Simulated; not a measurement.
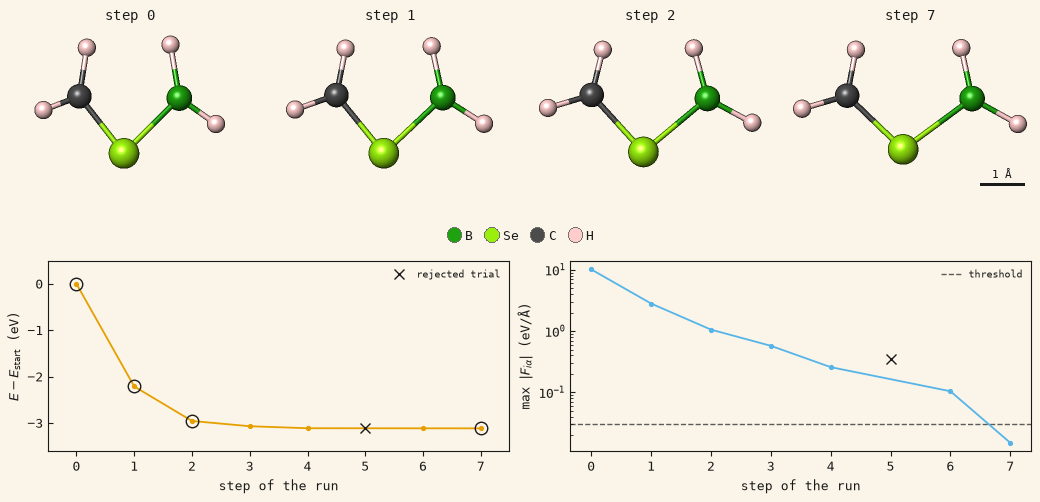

Frames of a relaxation of CH$_{4}$BSe (charge +1), marked on the history of the run. Style: ball-and-stick. Shown at a tilt.

Theory: RKS PBE-D4/def2-SVP.

The input:
```yaml
crystal:
  periodic: [false, false, false]
  atoms:
    - {symbol: B, position_ang: [-1.065457, 0.111476, -0.509526]}
    - {symbol: Se, position_ang: [0.058728, -1.341805, -0.154155]}
    - {symbol: C, position_ang: [1.027848, -0.146995, 0.486229]}
    - {symbol: H, position_ang: [-1.847630, -0.382165, -0.963862]}
    - {symbol: H, position_ang: [-0.847948, 1.328023, -0.234711]}
    - {symbol: H, position_ang: [1.772479, -0.574327, 0.794303]}
    - {symbol: H, position_ang: [0.901980, 1.005792, 0.581722]}
basis:
  gaussian: {orbitals: def2-SVP}
total_charge: 1
hamiltonian: {xc: pbe, dispersion: d4}
relax: {f_tol: 0.03, max_steps: 250}
```

Run as
```bash
dft run in.yaml --threads 2 --pin off --events-out ev --progress --plain --max-ram 4352MiB
```

What happens along the run?

H4 moves most after the best rigid fit: 0.51 Å. By element the largest moves are H 0.51 Å, B 0.30 Å, C 0.29 Å, Se 0.10 Å. Among the contacts that change: Se2–H6 2.104 → 2.509 Å, C3–H6 0.912 → 1.107 Å, B1–H4 1.030 → 1.204 Å, B1–Se2 1.871 → 2.044 Å. Bond angles that change, for instance: B1–Se2–C3 82.3° → 99.0°, Se2–B1–H4 99.7° → 114.5°, Se2–C3–H6 105.6° → 118.7°. The energy falls by 3.114 eV in 6 accepted moves (7 points after the start). Largest force component: 10 eV/Å at the start, 0.015 eV/Å at the end. The line search rejected the trial step at point 5 of the run, counted from 0. From step 0 to 1: H6 moves most (0.19 Å), energy −2.211 eV. From step 1 to 2: H4 moves most (0.19 Å), energy −0.744 eV. From step 2 to 7: H5 moves most (0.17 Å), energy −0.159 eV.

```tsv
step	E − E(0), eV	largest force component, eV/Å	note
0	0.0000	10.1360	
1	-2.2115	2.8108	
2	-2.9551	1.0557	
3	-3.0681	0.5744	
4	-3.1112	0.2577	
5	-3.1086	0.3485	rejected
6	-3.1130	0.1042	
7	-3.1139	0.0150
```

Run time: the run behind this (7 atoms in its input) took 9.5 s on 2 threads of Intel Xeon. The host was shared, and the program was a development build.
